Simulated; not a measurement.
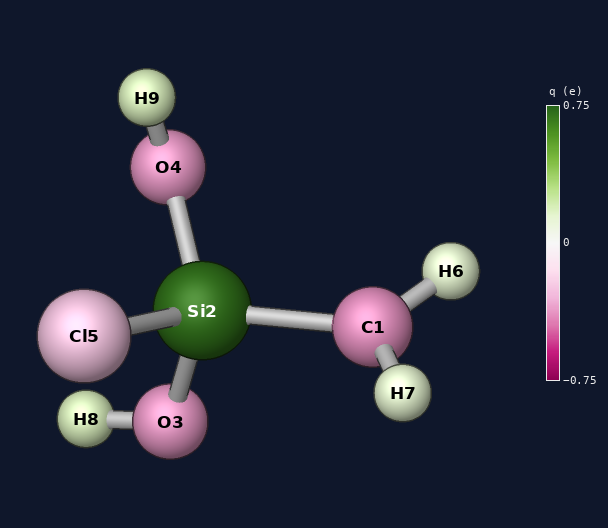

Atoms are coloured by their Mulliken charges. State: neutral, doublet. Computed geometry: PBE0-D4/def2-TZVP optimisation. No frequency run is at hand to confirm it as a minimum. Level of theory: UKS ωB97M-V/def2-TZVPP.

Which atom carries the highest charge (most positive or least negative)?

Si2 (0.70 e).

And the lowest?

C1 (−0.39 e).

Give the Mulliken charges atom by atom.

```json
{"atom": "C1", "value (e)": "−0.39"}
{"atom": "Si2", "value (e)": "0.70"}
{"atom": "O3", "value (e)": "−0.36"}
{"atom": "O4", "value (e)": "−0.36"}
{"atom": "Cl5", "value (e)": "−0.24"}
{"atom": "H6", "value (e)": "0.14"}
{"atom": "H7", "value (e)": "0.14"}
{"atom": "H8", "value (e)": "0.19"}
{"atom": "H9", "value (e)": "0.18"}
```

Mulliken values depend strongly on the basis set and can even reverse the polarity of a bond.

The wB97M-V/def2-TZVPP single point behind this (9 atoms in its input) took 20 s of wall time on 2 threads of AMD EPYC 7R13. Command: `dft run in.yaml --threads 2 --pin off --events-out ev --progress --plain --max-ram 32768MiB --backend cpu`. The host was shared, and the program was a development build.
